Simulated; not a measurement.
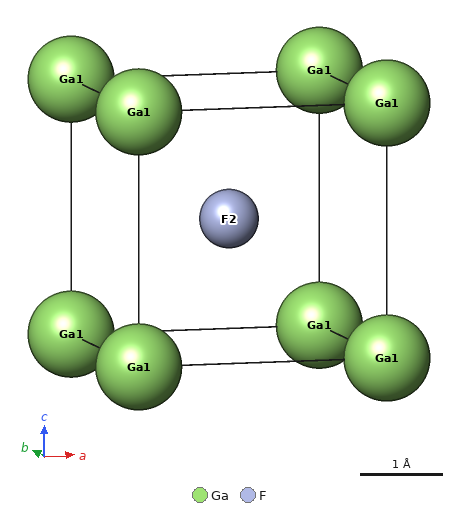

A crystal of GaF (a generated structure, set up in Pm-3m), before the relaxation. Style: ball-and-stick. Shown: the cell of the calculation, slightly off an axis.

The run lets cell and atoms move.

The calculation used Kohn-Sham DFT of a periodic cell, PBEsol0, built-in PAW.

The input:
```yaml
crystal:
  lattice:
    - [3.16592, 0.0, 0.0]
    - [0.0, 3.16592, 0.0]
    - [0.0, 0.0, 3.16592]
  atoms:
    - { symbol: Ga, position: [0.0, 0.0, 0.0] }
    - { symbol: F, position: [0.5, 0.5, 0.5] }
hamiltonian:
  xc: { exchange: pbesol, correlation: pbesol, exx: { coeff: 0.25 } }
  pseudopotentials: { kind: paw }
kpoints:
  mp_grid: { grid: [4, 4, 4] }
scf:
  occupations: { method: fermi_dirac, width: 0.05 }
output:
  forces: true
  stress: true
  eigenvalues: true
relax:
  f_tol: 0.01
  max_steps: 40
  cell: { stress_tol: 0.05 }
```

Predict the outcome.

Over 4 accepted moves (6 points after the start) the energy falls by 13.4 meV per cell of the calculation. All forces vanish by symmetry, so only the cell relaxes. Pressure: −2.54 GPa at the start and 0.00 GPa at the end. The SCF was repeated twice at an unchanged geometry on a basis and grid sized afresh for the cell, which shifted the energy by 2.0 meV per cell of the calculation at most. No atom moves by more than 0.005 Å relative to the cell. Cell: a = b = c 3.166 → 3.111 Å (−1.7 %). Volume −5.1 %. The space group stays Pm-3m (No. 221).

After the run, drawn alike:

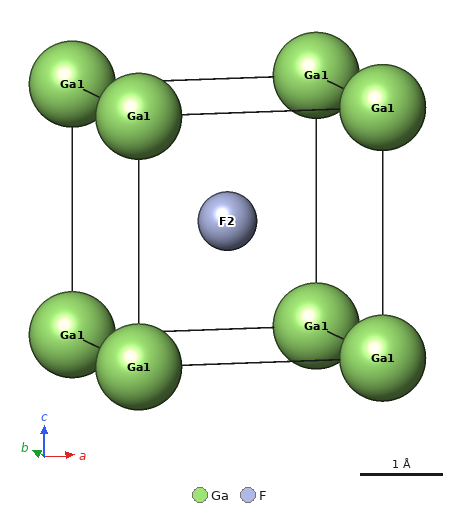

Limits of the set-up: without a dispersion correction the spacing of layers or molecules that only dispersion holds together is unreliable.

Cost: the PBEsol0 cell relaxation behind this (2 atoms in its input) needed 54 s of wall time on one NVIDIA H100 GPU, with 2 threads of AMD EPYC 7R13 (Zen 3). The host was shared, and the program was a development build.
